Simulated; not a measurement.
**Run report: BSiNH$_{6}$ClF, geometry relaxation (part 1 of 2)**

- system: BSiNH$_{6}$ClF
- method: RKS B3LYP-D4/6-31G*

The input holds or restrains some coordinates. It belongs to a series of runs on one base structure; here: pulled along the bonds that form and break, towards end B.

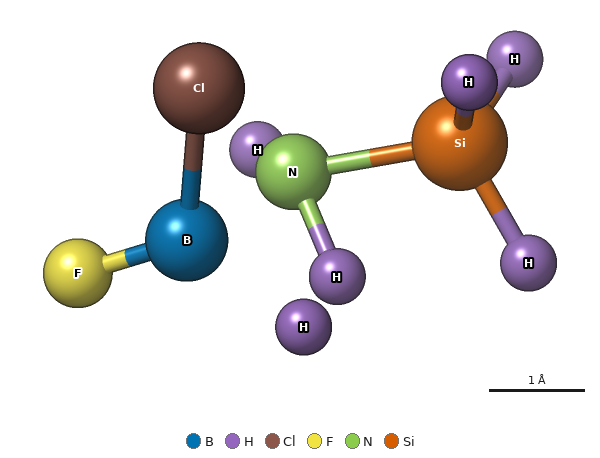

Fig. 1: The structure as given in the input (ball-and-stick view, seen at a tilt). Bond lengths as drawn: B–Cl 1.86 Å, B–F 1.32 Å, H–N 1.06 to 1.30 Å, H–Si 1.46 Å and N–Si 1.82 Å.

## Input file
```yaml
crystal:
  periodic: [false, false, false]
  atoms:
    - { symbol: B, position_ang: [0.0, 0.0, 0.0] }
    - { symbol: H, position_ang: [0.0, 0.0, 1.54] }
    - { symbol: Cl, position_ang: [1.6108, 0.0, -0.93] }
    - { symbol: F, position_ang: [-1.1431, 0.0, -0.66] }
    - { symbol: "N", position_ang: [0.3891, -1.712, 0.5833] }
    - { symbol: H, position_ang: [-0.178, -2.5344, 0.2289] }
    - { symbol: Si, position_ang: [1.7456, -1.9841, 1.7658] }
    - { symbol: H, position_ang: [2.0886, -3.4029, 1.7959] }
    - { symbol: H, position_ang: [2.9134, -1.2105, 1.3542] }
    - { symbol: H, position_ang: [1.3246, -1.5575, 3.0971] }
    - { symbol: H, position_ang: [0.199, -0.8755, 1.5631] }
basis:
  gaussian: { orbitals: "6-31G*" }
hamiltonian:
  xc: b3lyp
  dispersion: d4
relax:
  f_tol: 0.15
  max_steps: 25
  restrain:
    - { distance: [0, 4], at: 1.55, k: 30.0 }
    - { distance: [10, 1], at: 0.66, k: 30.0 }
    - { distance: [0, 1], at: 2.39, k: 30.0 }
    - { distance: [10, 4], at: 2.26, k: 30.0 }
```

Hardware: 2 threads of Arm Neoverse V1, 24 GiB of memory available, shared host.

Run as:
```bash
dft run input.yaml --threads 2 --pin off --max-ram 3072MiB --backend cpu --events-out ev --progress --plain --runs-dir out
```

## The program's output
```
The last accepted step is kept in [file] (removed where the run ends without a failure and the disk answers)
Engine: dft, aarch64-unknown-linux-gnu
Functional definition: B3LYP
  parameter a0 = 0.2
  parameter ax = 0.72
  parameter ac = 0.81
  exchange = (1 - a0 - ax)*slater_x + ax*b88_x + a0*exact_x
  correlation = (1 - ac)*vwn_rpa_c + ac*lyp_c
1032 factors; integrals over basis functions are off by at most 6.6e-4 eV
mean field evaluation 1: about -25373.3138 eV, gradient 5.8e1 eV
mean field evaluation 2: about -25346.7304 eV, gradient 1.1e2 eV
mean field evaluation 4: about -25379.7092 eV, gradient 8.3e0 eV
mean field evaluation 8: about -25379.8356 eV, gradient 5.2e-1 eV
mean field evaluation 16: about -25379.8363 eV, gradient 2.9e-5 eV
mean field -25379.83630199 eV, -932.6917810272 hartree, gradient 3.0e-5 eV, S^2 0.000000; 0 other end points of the search recorded, 0 dependent functions left out
the calculation of the forces begins
reference -25379.83654700 eV, -932.6917900313 hartree; 29, 29 occupied and 66, 66 virtual orbitals, 1032 factors
relax step   1: F+E_penalty+E_count = -25380.26826514 eV  Δ(F+E_penalty+E_count) = +0.000e0 eV  max|allowed force component| = 4.117e0 eV/Å  E_restraint = 26.79729629 eV  max|allowed force component, restraints' pulls added| = 2.477e1 eV/Å  Δτ_max = 0.0000 Å  (28 SCF iters, accepted)
  distance B 0 - N 4 = 1.8500 Å
  distance H 10 - H 1 = 0.8981 Å
  distance B 0 - H 1 = 1.5400 Å
  distance H 10 - N 4 = 1.3023 Å
these checks for a lower state are left out or cut short: starts, cluster_reference, orbital_swaps, neighbouring_geometries, increment
1032 factors; integrals over basis functions are off by at most 6.6e-4 eV
mean field -25380.42354815 eV, -932.7133619255 hartree, gradient 1.1e-5 eV, S^2 0.000000; 0 other end points of the search recorded, 0 dependent functions left out
[... from here on the field's lines of each further geometry are left out, up to the last ...]
relax step   2: F+E_penalty+E_count = -25380.85801884 eV  Δ(F+E_penalty+E_count) = -5.898e-1 eV  max|allowed force component| = 6.126e0 eV/Å  E_restraint = 11.40283908 eV  max|allowed force component, restraints' pulls added| = 1.666e1 eV/Å  Δτ_max = 0.1948 Å  (37 SCF iters, accepted)
relax step   3: F+E_penalty+E_count = -25382.24222752 eV  Δ(F+E_penalty+E_count) = -1.384e0 eV  max|allowed force component| = 6.064e0 eV/Å  E_restraint = 3.15140749 eV  max|allowed force component, restraints' pulls added| = 1.001e1 eV/Å  Δτ_max = 0.1950 Å  (35 SCF iters, accepted)
relax step   4: F+E_penalty+E_count = -25383.51237654 eV  Δ(F+E_penalty+E_count) = -1.270e0 eV  max|allowed force component| = 3.267e0 eV/Å  E_restraint = 0.26232721 eV  max|allowed force component, restraints' pulls added| = 3.161e0 eV/Å  Δτ_max = 0.1948 Å  (30 SCF iters, accepted)
relax step   5: F+E_penalty+E_count = -25384.15401957 eV  Δ(F+E_penalty+E_count) = -6.416e-1 eV  max|allowed force component| = 6.777e0 eV/Å  E_restraint = 0.14979429 eV  max|allowed force component, restraints' pulls added| = 6.338e0 eV/Å  Δτ_max = 0.1932 Å  (31 SCF iters, accepted)
relax step   6: F+E_penalty+E_count = -25384.82658882 eV  Δ(F+E_penalty+E_count) = -6.726e-1 eV  max|allowed force component| = 1.724e0 eV/Å  E_restraint = 0.24404815 eV  max|allowed force component, restraints' pulls added| = 2.361e0 eV/Å  Δτ_max = 0.1949 Å  (29 SCF iters, accepted)
relax step   7: F+E_penalty+E_count = -25384.81059872 eV  Δ(F+E_penalty+E_count) = +1.599e-2 eV  max|allowed force component| = 1.964e0 eV/Å  E_restraint = 0.10600845 eV  max|allowed force component, restraints' pulls added| = 8.506e-1 eV/Å  Δτ_max = 0.1929 Å  (28 SCF iters, accepted)
relax step   8: F+E_penalty+E_count = -25384.94269715 eV  Δ(F+E_penalty+E_count) = -1.321e-1 eV  max|allowed force component| = 2.088e0 eV/Å  E_restraint = 0.13600810 eV  max|allowed force component, restraints' pulls added| = 1.050e0 eV/Å  Δτ_max = 0.1996 Å  (28 SCF iters, accepted)
relax step   9: F+E_penalty+E_count = -25385.01221980 eV  Δ(F+E_penalty+E_count) = -6.952e-2 eV  max|allowed force component| = 1.755e0 eV/Å  E_restraint = 0.16545313 eV  max|allowed force component, restraints' pulls added| = 1.385e0 eV/Å  Δτ_max = 0.1927 Å  (25 SCF iters, accepted)
relax step  10: F+E_penalty+E_count = -25385.01948280 eV  Δ(F+E_penalty+E_count) = -7.263e-3 eV  max|allowed force component| = 1.935e0 eV/Å  E_restraint = 0.12132760 eV  max|allowed force component, restraints' pulls added| = 3.110e-1 eV/Å  Δτ_max = 0.1999 Å  (28 SCF iters, accepted)
relax step  11: F+E_penalty+E_count = -25385.04708042 eV  Δ(F+E_penalty+E_count) = -2.760e-2 eV  max|allowed force component| = 1.960e0 eV/Å  E_restraint = 0.12246809 eV  max|allowed force component, restraints' pulls added| = 1.398e-1 eV/Å  Δτ_max = 0.2000 Å  (27 SCF iters, accepted)
relax step  12: F+E_penalty+E_count = -25385.07729944 eV  Δ(F+E_penalty+E_count) = -3.022e-2 eV  max|allowed force component| = 2.064e0 eV/Å  E_restraint = 0.18091895 eV  max|allowed force component, restraints' pulls added| = 8.940e-1 eV/Å  Δτ_max = 0.1954 Å  (27 SCF iters, rejected (line search))
relax step  13: F+E_penalty+E_count = -25385.05284803 eV  Δ(F+E_penalty+E_count) = -5.768e-3 eV  max|allowed force component| = 2.118e0 eV/Å  E_restraint = 0.12807654 eV  max|allowed force component, restraints' pulls added| = 5.678e-1 eV/Å  Δτ_max = 0.0940 Å  (25 SCF iters, accepted)
relax step  14: F+E_penalty+E_count = -25385.05987161 eV  Δ(F+E_penalty+E_count) = -7.024e-3 eV  max|allowed force component| = 1.959e0 eV/Å  E_restraint = 0.12646948 eV  max|allowed force component, restraints' pulls added| = 2.138e-1 eV/Å  Δτ_max = 0.1000 Å  (25 SCF iters, accepted)
the calculation of the forces begins
reference -25384.65056083 eV, -932.8687017762 hartree; 29, 29 occupied and 66, 66 virtual orbitals, 1032 factors
relax step  15: F+E_penalty+E_count = -25385.06050373 eV  Δ(F+E_penalty+E_count) = -6.321e-4 eV  max|allowed force component| = 2.051e0 eV/Å  E_restraint = 0.12107593 eV  max|allowed force component, restraints' pulls added| = 9.034e-2 eV/Å  Δτ_max = 0.0992 Å  (25 SCF iters, accepted)
```

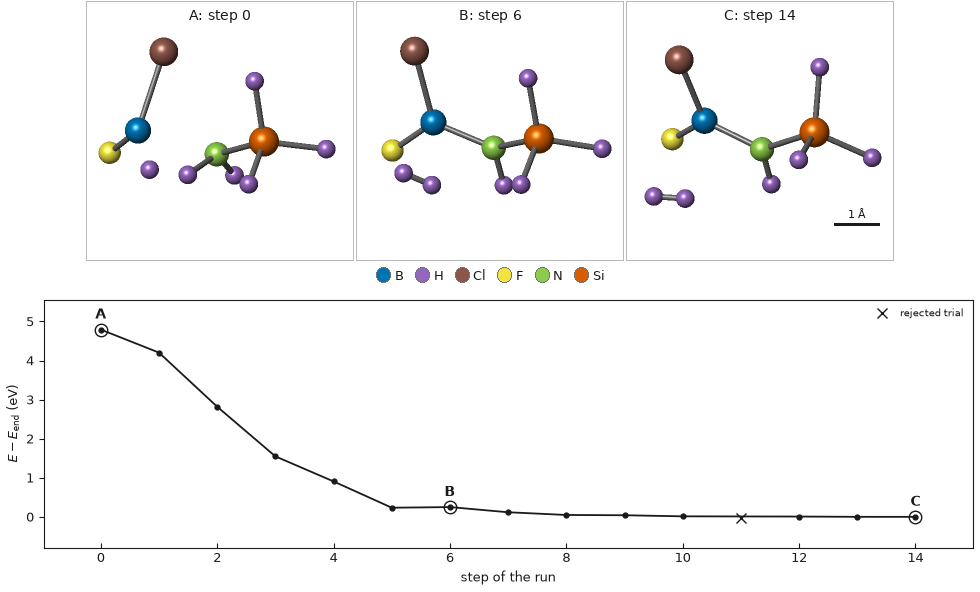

Fig. 2: Frames of the restrained relaxation (ball-and-stick view, seen at a tilt) above the curves, on which the letters mark them (the first geometry is step 0 here and step 1 in the log).

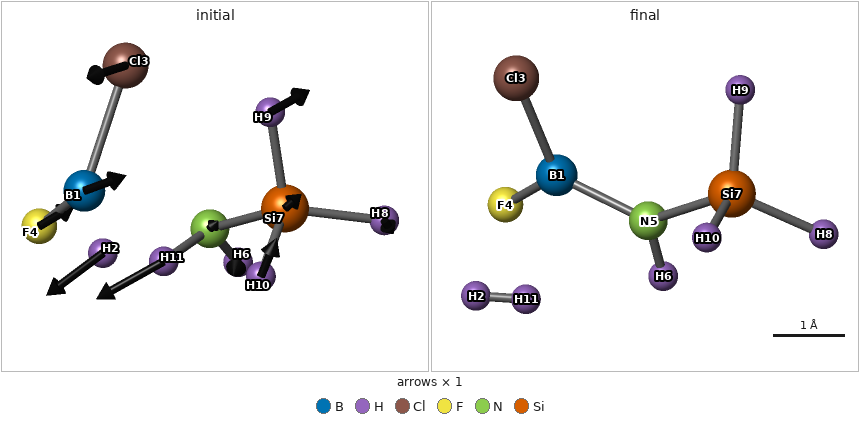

Fig. 3: Before (left) and after (right) the restrained relaxation, at one scale (ball-and-stick view, seen at a tilt). The black arrows give the displacements, at true length. The largest move after the best rigid fit is that of H11, 1.10 Å. By element the largest moves are H 1.10 Å, Cl 0.95 Å, B 0.68 Å, F 0.64 Å, Si 0.33 Å, N 0.19 Å. Among the contacts that change: N5–H11 1.302 → 2.273 Å, B1–N5 1.850 → 1.476 Å, H2–H11 0.898 → 0.708 Å, B1–Cl3 1.860 → 1.769 Å. Among the angles that change: H6–N5–Si7 120.0° → 117.0°, N5–Si7–H8 109.5° → 106.6°, N5–Si7–H10 109.5° → 111.9°. After 14 geometry steps the energy has fallen by 4.792 eV. Largest force component: 4.1 eV/Å at the start, 2.1 eV/Å at the end. The line search rejected the trial step at point 11 (counted from 0) and went back. (Atoms are counted from 1 in the order of the input.)

```
  distance B 0 - N 4 = 1.4758 Å
  distance H 10 - H 1 = 0.7076 Å
  distance B 0 - H 1 = 2.4012 Å
  distance H 10 - N 4 = 2.2731 Å
1032 factors; integrals over basis functions are off by at most 8.5e-4 eV
mean field -25384.65031272 eV, -932.8686926583 hartree, gradient 8.3e-5 eV, S^2 0.000000; 1 other end points of the search recorded, 0 dependent functions left out
the calculation of the forces begins
reference -25384.65056083 eV, -932.8687017762 hartree; 29, 29 occupied and 66, 66 virtual orbitals, 1032 factors
Total energy: -25385.06075184 eV, -932.8837760178 hartree
Atom 0 at     0.328234    -0.526607    -0.200122 Å, force     0.555571    -2.050514     1.042841 eV/Å
Atom 1 at    -0.847599     0.499335     1.624863 Å, force    -0.767165     1.425160    -0.061622 eV/Å
Atom 2 at     1.594516     0.702228    -0.328509 Å, force     0.029690     0.081707    -0.045251 eV/Å
Atom 3 at    -0.797773    -0.374506    -0.882649 Å, force     0.014503     0.008896    -0.000064 eV/Å
Atom 4 at     0.546121    -1.731124     0.624290 Å, force    -0.193819     1.606969    -1.487324 eV/Å
Atom 5 at    -0.255522    -2.351930     0.635037 Å, force    -0.040328    -0.083661    -0.017341 eV/Å
Atom 6 at     1.945454    -2.219432     1.563981 Å, force     0.000558    -0.006323     0.048297 eV/Å
Atom 7 at     1.845483    -3.691450     1.741168 Å, force    -0.009899    -0.001247    -0.002596 eV/Å
Atom 8 at     3.197438    -1.869588     0.857894 Å, force     0.010294    -0.001945    -0.025279 eV/Å
Atom 9 at     1.956403    -1.587237     2.910643 Å, force     0.014981     0.016799    -0.005663 eV/Å
Atom 10 at    -0.562755    -0.126590     1.791704 Å, force     0.385613    -0.995844     0.554002 eV/Å
Dipole moment:    -0.108344    -0.369534     0.182142 e Å
```

## Trajectory as extended XYZ (Å, eV, eV/Å), 15 frames, from step=1 to step=15
```
11
Properties=species:S:1:pos:R:3:forces:R:3 step=1 energy=-25380.26826
B     0.0000    0.0000    0.0000    2.3765  -4.0137   0.6494
H     0.0000    0.0000    1.5400   -0.5614   4.1173  -0.9110
Cl    1.6108    0.0000   -0.9300   -0.5964   2.0958  -0.1761
F    -1.1431    0.0000   -0.6600   -0.1422   0.7670   0.5494
N     0.3891   -1.7120    0.5833   -0.2641  -0.7317   1.0825
H    -0.1780   -2.5344    0.2289    0.5460   1.0416   1.0554
Si    1.7456   -1.9841    1.7658    0.2974  -0.8183  -1.4435
H     2.0886   -3.4029    1.7959   -0.0200  -0.4921   0.0743
H     2.9134   -1.2105    1.3542    0.3107   0.2172   0.0349
H     1.3246   -1.5575    3.0971   -0.0929   0.1480   0.5356
H     0.1990   -0.8755    1.5631   -1.8535  -2.3312  -1.4510
11
Properties=species:S:1:pos:R:3:forces:R:3 step=2 energy=-25380.85802
B     0.0368   -0.1324   -0.1258    1.9021  -6.1262  -0.3942
H     0.0006    0.0274    1.7329   -0.2278   1.8453   0.4312
Cl    1.6291    0.0312   -0.9579   -0.5548   2.3085  -0.1520
F    -1.1555    0.0091   -0.6706    0.4549   0.9448   0.8171
N     0.4184   -1.7519    0.4586    0.1675   0.7580   1.0373
H    -0.1845   -2.5460    0.2276    0.0724   0.2654   0.0791
Si    1.7360   -1.9894    1.7387   -0.8860  -0.4309  -1.7459
H     2.0880   -3.4092    1.7966   -0.0329  -0.4277  -0.0072
H     2.9164   -1.2087    1.3550    0.2241   0.1804   0.0337
H     1.3237   -1.5574    3.0959   -0.0425   0.0289   0.1598
H     0.1410   -0.7497    1.6873   -1.0770   0.6534  -0.2590
```

The B3LYP-D4/6-31G* relaxation behind this (11 atoms in its input) took 53 s (wall time) on 2 threads of Arm Neoverse V1. The machine was shared, and the program was a development build.
